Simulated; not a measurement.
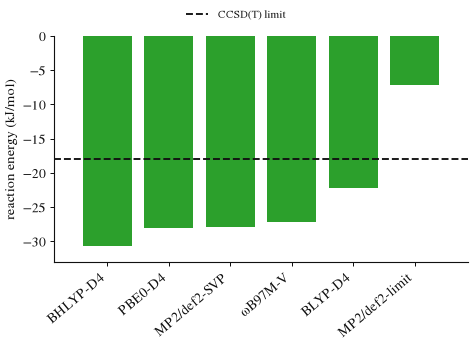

Electronic reaction energy of CH₇OSbSi ([OH][SbH][CH2][SiH3]) + H₂ ([H][H]) → SbH₃O ([OH][SbH2]) + CH₆Si (C[SiH3]) (SMILES in brackets) at several levels (functionals in def2-TZVPP unless a basis is named), isolated molecules at PBE0-D4 triple-zeta geometries, minima by their frequencies, no zero-point or thermal terms. The line is frozen-core CCSD(T) at the basis limit (MP2 extrapolated from triple and quadruple zeta, plus CCSD(T) less MP2 in a smaller set). The distance of MP2/def2-SVP to the limit includes basis error. Core potentials past Kr. The limit lies 5.5 kJ/mol from CCSD(T)/def2-TZVPP, so the line itself is uncertain by a part of that.

Q: What range do the values span, the line included?

A: From −30.6 kJ/mol (BHLYP-D4) to −7.2 kJ/mol (MP2/def2-limit).

Q: Give the values.

A:
```tsv
level	kJ/mol	less CCSD(T) limit
BHLYP-D4	−30.6	−12.7
PBE0-D4	−28.0	−10.1
MP2/def2-SVP	−27.9	−10.0
ωB97M-V	−27.1	−9.1
BLYP-D4	−22.2	−4.2
MP2/def2-limit	−7.2	10.8
CCSD(T) limit	−18.0	0.0
```

Known limits of this run: outer-core shells are correlated without core-valence functions, which makes the correlated values less sure; spin-orbit coupling is left out, and with Sb it can shift these values; one conformer of each flexible molecule.
